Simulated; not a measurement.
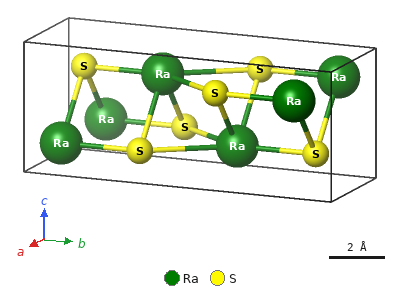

A crystal of RaS (built on the CrB type) (coarse preliminary run), before the relaxation. A ball-and-stick model of the conventional cell (2 times the calculation's cell), seen slightly off an axis. Lengths and directions refer to the drawn axes.

Case: volume 31.781 Å^3/atom.

All numbers below come from an electronic-structure code, DFT PBEsol, scalar-relativistic, plane waves, PAW.

The input:
```yaml
crystal:
  lattice:
    - [2.0941138104, -6.1630572626, 0.0]
    - [2.0941138104, 6.1630572626, 0.0]
    - [0.0, 0.0, 4.9249687406]
  atoms:
    - { symbol: Ra, position: [0.8786512138, 0.1213487862, 0.25] }
    - { symbol: Ra, position: [0.1213487862, 0.8786512138, 0.75] }
    - { symbol: S, position: [0.6231825504, 0.3768174496, 0.25] }
    - { symbol: S, position: [0.3768174496, 0.6231825504, 0.75] }
basis:
  ecutwfc: 600
  ecutrho_ratio: 5
kpoints:
  mp_grid: { grid: [4, 4, 4] }
hamiltonian:
  xc: pbesol
scf:
  occupations: { method: gaussian, width: 0.05 }
output:
  forces: true
  stress: true
  eigenvalues: true
relax:
  f_tol: 0.04
  max_steps: 40
  cell: { stress_tol: 0.4, fix: [volume] }
```

Command:
```bash
dft run input.yaml --threads 4 --pin off --max-ram 4096MiB --backend cpu --events-out ev --progress --plain --runs-dir out
```

**Predict the outcome.**

The largest moves relative to the cell, 0.036 Å, are those of Ra1 and Ra2. Ra2 goes along +b. Largest moves by element: Ra 0.036 Å, S 0.016 Å. The drawn cell changes at constant volume: a 4.188 → 4.175 Å (−0.3 %), b 12.326 → 12.171 Å (−1.3 %), c 4.925 → 5.003 Å (+1.6 %). Among the contacts that change: Ra1–S3 3.670 → 3.593 Å, Ra1–S4 3.233 → 3.259 Å, Ra1–S3 (another image) 3.149 → 3.161 Å. The space group stays Cmcm (No. 63). After 2 accepted moves (3 points after the start) the energy has fallen by 3.1 meV per atom. The largest force component goes from 0.12 to 0.035 eV/Å. Pressure: 0.43 GPa at the start and −0.08 GPa at the end. The SCF was repeated once at an unchanged geometry on a basis and grid sized afresh for the cell, which shifted the energy by less than 0.05 meV per atom at most. The run took about 90 core-seconds on a shared host.

The structure at the end:

```
Ra S
1.0
     2.08761   -6.08530    0.00000
     2.08761    6.08530    0.00000
     0.00000    0.00000    5.00344
Ra S
2 2
Direct
  0.88157 0.11843 0.25000
  0.11843 0.88157 0.75000
  0.62188 0.37812 0.25000
  0.37812 0.62188 0.75000
```

After the run, drawn alike:

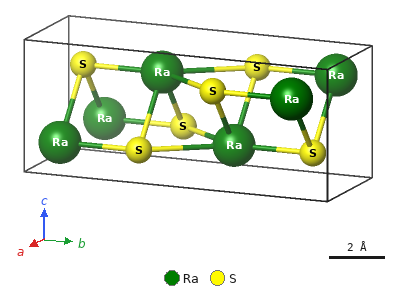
